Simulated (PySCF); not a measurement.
```xyz
18

C    -2.1857   -0.2334    0.7462
C    -2.0032    1.1389    0.1762
C    -0.8049    0.3208    0.5471
C     0.0756   -0.2486   -0.5306
C     0.9545   -1.3840   -0.0065
O     2.0218   -0.8773    0.7436
Si    2.6829    0.5351    0.2809
S     1.2044    1.0482   -1.1830
H    -2.5583   -0.3279    1.7548
H    -2.5180   -1.0198    0.0850
H    -2.2019    1.2861   -0.8742
H    -2.2510    1.9918    0.7885
H    -0.2543    0.6175    1.4325
H    -0.5231   -0.5888   -1.3766
H     0.3704   -2.0416    0.6449
H     1.3495   -1.9707   -0.8437
H     3.9532    0.3520   -0.3971
H     2.6794    1.4079    1.4405
```

Geometry: GFN2-xTB.

Theory: PBE0/pcSseg-1, SCF density, gas phase, non-relativistic (PySCF 2.14.0).

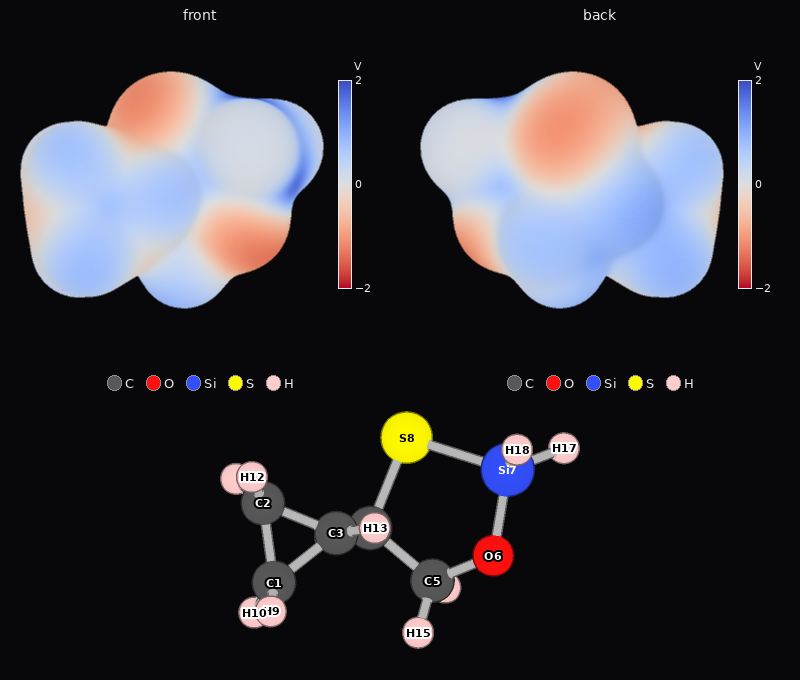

C5H10OSSi. The molecular electrostatic potential painted on the density surface at 0.002 e/bohr³, seen from the front and from behind; red is negative and blue positive. The bare structure is drawn below in the same view.

Where is the surface potential most negative and most positive?

The most negative region (about −1.2 V, or −28 kcal/mol for a unit charge) lies over O6, the most positive (about +1.7 V, or +39 kcal/mol for a unit charge) over Si7. O6 is a likely acceptor of a hydrogen bond.

What dipole moment does the calculation give?

Its dipole moment is 1.29 D.

Timing: the PBE0/pcSseg-1 NMR shielding run behind this (18 atoms in its input) took 80 s on one thread of Arm Neoverse N1, with a peak memory of 0.9 GiB. The host was shared, so the time is rough.
